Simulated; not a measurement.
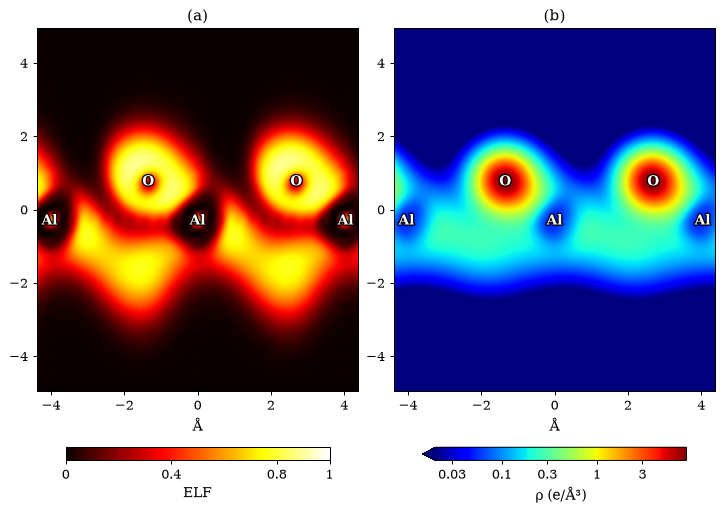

Figure. AlAsO (slab). (a) electron localisation function; (b) valence electron density on the (100) plane of the calculation cell, a cut from vacuum to vacuum.

Not relaxed (largest force 1.8 eV/Å); PAW files of the earlier set (soft_1); the program warned that a starting moment wasn't kept; spin-polarised, but the moments vanished.

Theory: DFT PBE+D3(BJ), scalar-relativistic, plane waves, PAW.

In a PAW calculation such maps are meaningful between the atoms, not at the nuclei.

Interpret the plot.

Answer.
- The section cuts through Al and O sites.
- Al–O (1.71 Å): ρ at the midpoint is about 0.89 e/Å³; the ELF peaks at about 0.85 in the valence shell of O, 0.7 Å from its nucleus, and is about 0.80 at the midpoint.
- The density dies away to nearly zero in the vacuum.
- The ELF also peaks beside O, away from the bonds: lone-pair regions.

Does the calculation give a band gap?

Answer. It is gapped, with a Kohn–Sham gap of 1.2 eV on the k-point mesh (the band edges may lie off the mesh, which would make the gap smaller).

Timing: the PBE+D3(BJ) relaxation behind this (3 atoms in its input) needed 73 s of wall time on one thread of AMD EPYC 9R45 (Zen 5), with a peak memory of 0.67 GiB. The host was shared, so the time is rough. The program was a development build.
